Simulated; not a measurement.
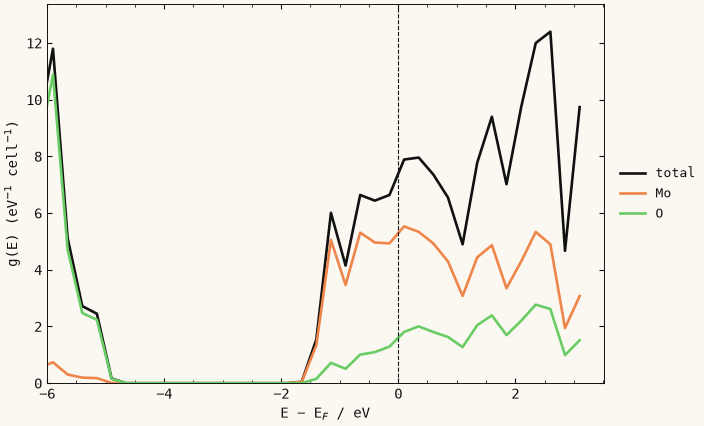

Density of states. Energies are counted from the Fermi level. The partial curves are projected on Löwdin-orthogonalised atomic shells.

System: CaMo₂O₅, space group P-1, 16 atoms in the cell; a = 5.33 Å, b = 5.43 Å, c = 7.27 Å, α = 72.78°, β = 71.19°, γ = 106.85°.

Computed with an electronic-structure code: DFT with r2SCAN, PAW plane waves, no spin polarisation, 4×4×3 k mesh, Methfessel-Paxton smearing of 0.02 eV.

Q: Metal or insulator, and how many states lie at the Fermi level?

A: It is a metal. The density of states at the Fermi level is about 7.3 per eV and cell (mean within 0.25 eV), or 0.45 per atom.

Q: What carries the states at the Fermi level?

A: By projected weight, the states within 0.3 eV of the Fermi level are Mo (75 %) and O (25 %).

The structure was built from a prototype or by substitution, so it need not be a known phase. The atoms aren't at rest in this cell (largest force 5.8 eV/Å), so the relaxed material can differ. The cell is at 70 GPa in this functional.

Timing: the run behind this (16 atoms in its input) took 4.5 min (wall time) on one thread (processor not recorded). The program was a development build.
